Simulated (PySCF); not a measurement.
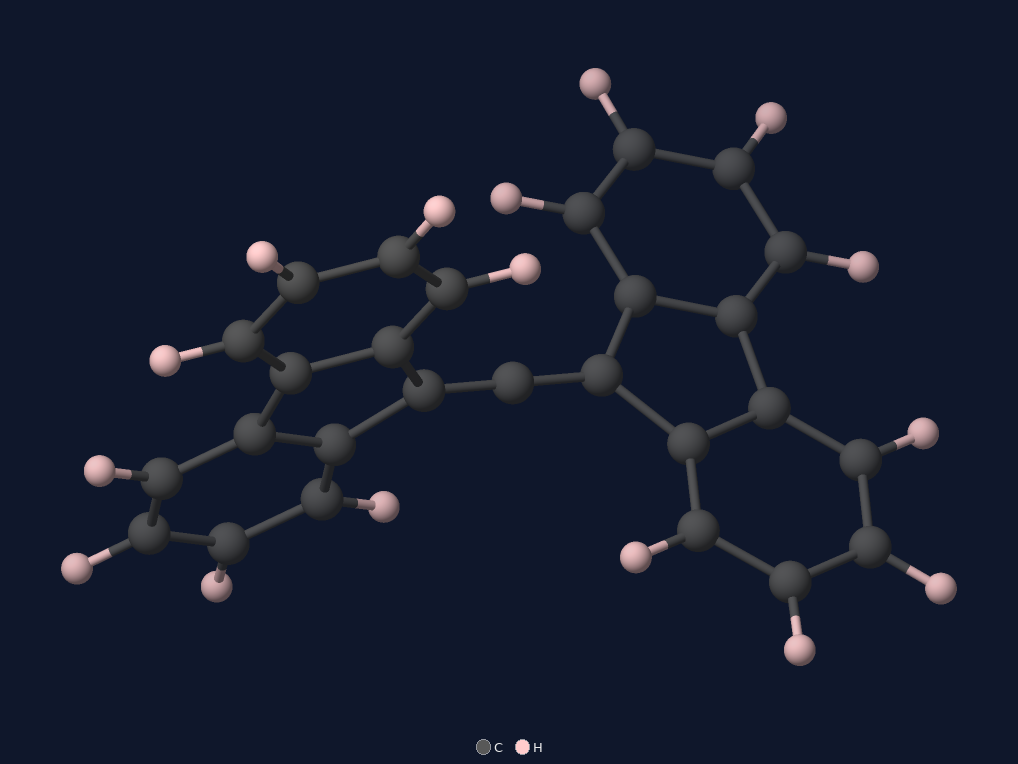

The geometry was computed by an optimisation with GFN2-xTB. No frequency run is at hand to confirm it as a minimum. Method: PBE0/def2-SVP, gas phase (PySCF 2.14.0). Excitations: vertical, Tamm–Dancoff approximation.

Q: Give the mean static polarisability at this level.

A: 321.2 bohr³.

Q: Give the LUMO energy (Kohn–Sham orbital) at this level.

A: −1.66 eV.

Q: Give the lowest vertical singlet excitation at this level.

A: 3.75 eV.

Q: Estimate the HOMO energy (Kohn–Sham orbital).

A: −6.41 eV.

Timing: the PySCF run behind this (43 atoms in its input) took 8.3 min on 2 threads of Intel Xeon at 2.5 GHz, with a peak memory of 1.6 GiB. The host was shared, so the time is rough.
